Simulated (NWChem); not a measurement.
# Run report: AlPNH$_{4}$OF, single-point calculation

AlPNH$_{4}$OF, SMILES [NH2][Al]([F])[PH]O, computed with CCSD(T)/def2-SVP, RHF (NWChem 7.3.0).

The geometry comes from this level: PBE0-D4/def2-TZVP.

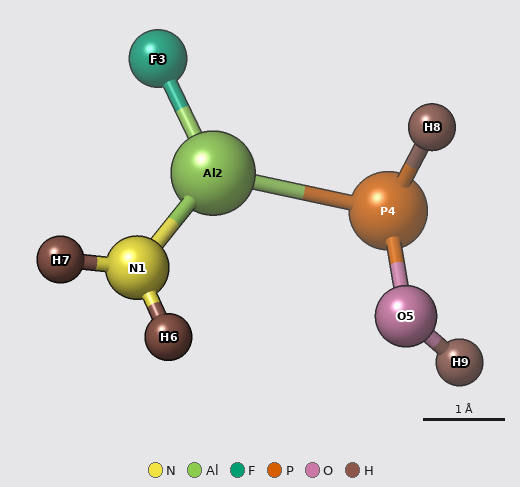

*The input geometry (ball-and-stick view, seen at a tilt; atoms are numbered from 1 in the order of the input). Sticks mark near contacts.*

Bond lengths as drawn: Al–F 1.65 Å, Al–N 1.75 Å, Al–P 2.33 Å, H–N 1.01 Å, H–O 0.96 Å, H–P 1.43 Å and O–P 1.68 Å.

Input file:
```
start alfh4nop
title "AlFH4NOP energy"
memory total 2200 mb
charge 0
geometry units angstroms noautosym nocenter noautoz
 N     1.489200    1.004600   -0.185800
 Al    0.882400   -0.572900    0.285200
 F     1.905300   -1.677400    0.966000
 P    -1.322700   -1.196100   -0.158400
 O    -1.889900    0.351100   -0.471500
 H     0.893900    1.722700   -0.565900
 H     2.431700    1.338900   -0.072400
 H    -1.643200   -1.310200    1.230300
 H    -2.658100    0.293000   -1.044600
end
basis spherical bse
 * library def2-SVP
end
scf
 thresh 1e-08
 maxiter 80
 print low
end
ccsd
 freeze core 13
 maxiter 60
end
task ccsd(t)
```

Run on 1 thread of Intel Xeon @ 2.50GHz (Skylake/Cascade Lake), 16 GiB of memory available, shared host.

Launch command:
```bash
nwchem alfh4nop.nw > alfh4nop.out
```

Output:
```
Northwest Computational Chemistry Package (NWChem) 7.3.0
             --------------------------------------------------------

           Job information
           ---------------

    nwchem branch   = 7.3.0
    use scalapack   = T
    input           = alfh4nop.nw
    prefix          = alfh4nop.
    data base       = ./alfh4nop.db
    status          = startup
    nproc           =        1

           Memory information
           ------------------

    heap     =     72089594 doubles =      550.0 Mbytes
    stack    =     72089599 doubles =      550.0 Mbytes
    global   =    144179200 doubles =     1100.0 Mbytes (distinct from heap & stack)
    total    =    288358393 doubles =     2200.0 Mbytes
    verify   = yes
    hardfail = no

           Directory information
           ---------------------

  0 permanent = .
  0 scratch   = .

                                NWChem Input Module
                                -------------------

                                  AlFH4NOP energy
                                  ---------------

 Scaling coordinates for geometry "geometry" by  1.889725989
 (inverse scale =  0.529177249)

                             Geometry "geometry" -> ""
                             -------------------------

 Output coordinates in angstroms (scale by  1.889725989 to convert to a.u.)

  No.       Tag          Charge          X              Y              Z
 ---- ---------------- ---------- -------------- -------------- --------------
    1 N                    7.0000     1.48920000     1.00460000    -0.18580000
    2 Al                  13.0000     0.88240000    -0.57290000     0.28520000
    3 F                    9.0000     1.90530000    -1.67740000     0.96600000
    4 P                   15.0000    -1.32270000    -1.19610000    -0.15840000
    5 O                    8.0000    -1.88990000     0.35110000    -0.47150000
    6 H                    1.0000     0.89390000     1.72270000    -0.56590000
    7 H                    1.0000     2.43170000     1.33890000    -0.07240000
    8 H                    1.0000    -1.64320000    -1.31020000     1.23030000
    9 H                    1.0000    -2.65810000     0.29300000    -1.04460000

      Atomic Mass
      -----------

      N                 14.003070
      Al                26.981540
      F                 18.998400
      P                 30.973760
      O                 15.994910
      H                  1.007825

 Effective nuclear repulsion energy (a.u.)     276.1512780058

            Nuclear Dipole moment (a.u.)
            ----------------------------
        X                 Y               Z
 ---------------- ---------------- ----------------
     5.8730793999   -54.0469191638     8.5045228390

            XYZ format geometry
            -------------------
     9
 geometry
 N                     1.48920000     1.00460000    -0.18580000
 Al                    0.88240000    -0.57290000     0.28520000
 F                     1.90530000    -1.67740000     0.96600000
 P                    -1.32270000    -1.19610000    -0.15840000
 O                    -1.88990000     0.35110000    -0.47150000
 H                     0.89390000     1.72270000    -0.56590000
 H                     2.43170000     1.33890000    -0.07240000
 H                    -1.64320000    -1.31020000     1.23030000
 H                    -2.65810000     0.29300000    -1.04460000

 ==============================================================================
                                internuclear distances
 ------------------------------------------------------------------------------
       center one      |      center two      | atomic units |  angstroms
 ------------------------------------------------------------------------------
    2 Al               |   1 N                |     3.31568  |     1.75458
    3 F                |   2 Al               |     3.12219  |     1.65219
    4 P                |   2 Al               |     4.41065  |     2.33401
    5 O                |   4 P                |     3.16977  |     1.67737
    6 H                |   1 N                |     1.90340  |     1.00724
    7 H                |   1 N                |     1.90190  |     1.00644
    8 H                |   4 P                |     2.70186  |     1.42976
    9 H                |   5 O                |     1.81448  |     0.96018
 ------------------------------------------------------------------------------
                         number of included internuclear distances:          8
 ==============================================================================

 ==============================================================================
                                 internuclear angles
 ------------------------------------------------------------------------------
        center 1       |       center 2       |       center 3       |  degrees
 ------------------------------------------------------------------------------
    2 Al               |   1 N                |   6 H                |   122.54
    2 Al               |   1 N                |   7 H                |   126.32
    6 H                |   1 N                |   7 H                |   111.05
    1 N                |   2 Al               |   3 F                |   119.84
    1 N                |   2 Al               |   4 P                |   121.05
    3 F                |   2 Al               |   4 P                |   119.00
    2 Al               |   4 P                |   5 O                |    96.24
    2 Al               |   4 P                |   8 H                |    92.78
    5 O                |   4 P                |   8 H                |   100.32
    4 P                |   5 O                |   9 H                |   109.03
 ------------------------------------------------------------------------------
                            number of included internuclear angles:         10
 ==============================================================================

 Summary of "ao basis" -> "" (spherical)
 ------------------------------------------------------------------------------
       Tag                 Description            Shells   Functions and Types
 ---------------- ------------------------------  ------  ---------------------
 *                          def2-SVP                  on all atoms

                      Basis "ao basis" -> "ao basis" (spherical)
                      -----
  [basis functions not shown]

 Summary of "ao basis" -> "ao basis" (spherical)
 ------------------------------------------------------------------------------
       Tag                 Description            Shells   Functions and Types
 ---------------- ------------------------------  ------  ---------------------
 N                          def2-SVP                 6       14   3s2p1d
 Al                         def2-SVP                 8       18   4s3p1d
 F                          def2-SVP                 6       14   3s2p1d
 P                          def2-SVP                 8       18   4s3p1d
 O                          def2-SVP                 6       14   3s2p1d
 H                          def2-SVP                 3        5   2s1p

                                 NWChem SCF Module
                                 -----------------

                                  AlFH4NOP energy

  ao basis        = "ao basis"
  functions       =    98
  atoms           =     9
  closed shells   =    28
  open shells     =     0
  charge          =   0.00
  wavefunction    = RHF
  input vectors   = atomic
  output vectors  = ./alfh4nop.movecs
  use symmetry    = F
  symmetry adapt  = F

 Forming initial guess at       0.1s

 Starting SCF solution at       0.4s

       Final RHF  results
       ------------------

         Total SCF energy =   -813.495751882658
      One-electron energy =  -1679.647771533289
      Two-electron energy =    590.000741644874
 Nuclear repulsion energy =    276.151278005758

        Time for solution =     18.5s

                   Four-Index Transformation
                   -------------------------
          Number of basis functions:             98
          Number of shells:                      46
          Number of occupied orbitals:           28
          Number of occ. correlated orbitals:    15
          Block length:                          16
          Superscript MO index range:     14 -   28
          Subscript MO index range:       14 -   98
          MO coefficients read from:  ./alfh4nop.movecs
          Number of operator matrices in core:  240
          Half-transformed integrals produced

     Pass:    1     Index range:   14  -   28     Time:      4.96
 ------------------------------------------
 MP2 Energy (coupled cluster initial guess)
 ------------------------------------------
 Reference energy:           -813.495751882658169
 MP2 Corr. energy:             -0.716236464806540
 Total MP2 energy:           -814.211988347464739

 ****************************************************************************
              the segmented parallel ccsd program:    1 nodes
 ****************************************************************************

 level of theory    ccsd(t)
 number of core        13
 number of occupied    15
 number of virtual     70
 number of deleted      0
 total functions       98
 number of shells      46
 basis label          566

   ***** ccsd parameters *****
   iprt   =     0
   convi  =  0.100E-05
   maxit  =    60
   mxvec  =     5
 memory            144165676
  Using  1 OpenMP thread(s) in CCSD
  Failed reading restart vector from ./alfh4nop.t2
  Using MP2 initial guess vector

 iter     correlation     delta       rms       T2     Non-T2      Main
             energy      energy      error      ampl     ampl      Block
                                                time     time      time
   1     -0.7324327329 -7.324D-01  3.739D-02    14.06     0.01    13.25
   2     -0.7493764345 -1.694D-02  9.030D-02    14.83     0.01    13.96
   3     -0.7512428207 -1.866D-03  7.245D-03    18.35     0.02    17.47
   4     -0.7536495225 -2.407D-03  1.802D-03    18.87     0.03    18.03
   5     -0.7539518590 -3.023D-04  3.106D-03    17.49     0.01    16.68
   6     -0.7539345590  1.730D-05  6.904D-04    18.43     0.03    17.62
   7     -0.7539290226  5.536D-06  1.604D-04    16.12     0.01    15.34
   8     -0.7539225356  6.487D-06  3.149D-04    16.91     0.03    16.09
   9     -0.7539224252  1.105D-07  2.315D-05    16.40     0.02    15.42
  10     -0.7539235590 -1.134D-06  4.782D-05    16.30     0.03    15.48
  11     -0.7539246805 -1.122D-06  5.614D-06    14.20     0.02    13.41
  12     -0.7539250649 -3.843D-07  4.359D-06    13.71     0.01    12.98
  13     -0.7539251822 -1.173D-07  1.104D-06    14.70     0.02    13.93
  14     -0.7539252141 -3.185D-08  5.407D-07    14.34     0.01    13.60
                  *************converged*************

 -----------
 CCSD Energy
 -----------
 Reference energy:            -813.495751882658169
 CCSD corr. energy:             -0.753925214053353
 Total CCSD energy:           -814.249677096711480

 --------------------------------
 Spin Component Scaled (SCS) CCSD
 --------------------------------
 Same spin contribution:                 -0.163966285237075
 Same spin scaling factor:                1.130000000000000
 Opposite spin contribution:             -0.589958928816278
 Opposite spin scaling fact.:             1.270000000000000
 SCS-CCSD correlation energy:            -0.934529741914568
 Total SCS-CCSD energy:                -814.430281624572785
 memory            144165676

*********triples calculation*********

nkpass=    1; nvpass=    1; memdrv=         402570; memtrn=         958071; memavail=      144164612
 memory available/node                      144164612
 total number of virtual orbitals        70
 number of virtuals per integral pass    70
 number of integral evaluations           1
 number of occupied per triples pass     15
 number of triples passes                 1

 commencing integral evaluation        1 at         230.09
  symmetry use  F
 commencing triples evaluation - blocking       1
 Time for integral evaluation pass     1       10.91
 Time for triples evaluation pass      1       49.40

 pseudo-e(mp4)  -0.17949174232407E-01
 pseudo-e(mp5)   0.13454005196091E-02
        e(t)    -0.16603773712798E-01

 --------------
 CCSD(T) Energy
 --------------
 Reference energy:                    -813.495751882658169

 CCSD corr. energy:                     -0.753925214053353
 T(CCSD) corr. energy:                  -0.017949174232407
 Total CCSD+T(CCSD) energy:           -814.267626270943879

 CCSD corr. energy:                     -0.753925214053353
 (T) corr. energy:                      -0.016603773712798
 Total CCSD(T) energy:                -814.266280870424339

 routine      calls  cpu(0)   cpu-min  cpu-ave  cpu-max   i/o
 aoccsd          1     0.05     0.05     0.05     0.05    0.00
 iterdrv         1     0.06     0.06     0.06     0.06    0.00
 pampt          14     0.48     0.48     0.48     0.48    0.00
 t2pm           14     1.26     1.26     1.26     1.26    0.00
 sxy            14     3.46     3.46     3.46     3.46    0.00
 ints     14947226   140.89   140.89   140.89   140.89    0.00
 t2eri       15134    54.75    54.75    54.75    54.75    0.00
 idx2        15134     9.80     9.80     9.80     9.80    0.00
 idx34          14     0.81     0.81     0.81     0.81    0.00
 ht2pm          14     1.26     1.26     1.26     1.26    0.00
 itm            14     8.45     8.45     8.45     8.45    0.00
 pdiis          14     0.25     0.25     0.25     0.25    0.00
 triples         1     0.00     0.00     0.00     0.00    0.00
 rdtrpo          1     0.04     0.04     0.04     0.04    0.00
 trpmos          1    10.91    10.91    10.91    10.91    0.00
 trpdrv          1     3.03     3.03     3.03     3.03    0.00
 dovvv      252000    27.78    27.78    27.78    27.78    0.00
 doooo      252000     7.36     7.36     7.36     7.36    0.00
 tengy      236250    10.98    10.98    10.98    10.98    0.00
 Total               281.64   281.64   281.64   281.64    0.00

 Task  times  cpu:      309.3s     wall:      309.3s
 Total times  cpu:      309.3s     wall:      309.3s
```

Results in brief:

```tsv
quantity	value
outcome	converged
total energy	−814.266281 hartree
SCF energy	−813.495752 hartree
MP2 energy	−814.211988 hartree
CCSD energy	−814.249677 hartree
correlation energy	−0.770529 hartree
(T) correction	−0.016604 hartree
basis functions	98
wall time	5.2 min
peak memory	0.35 GiB
```
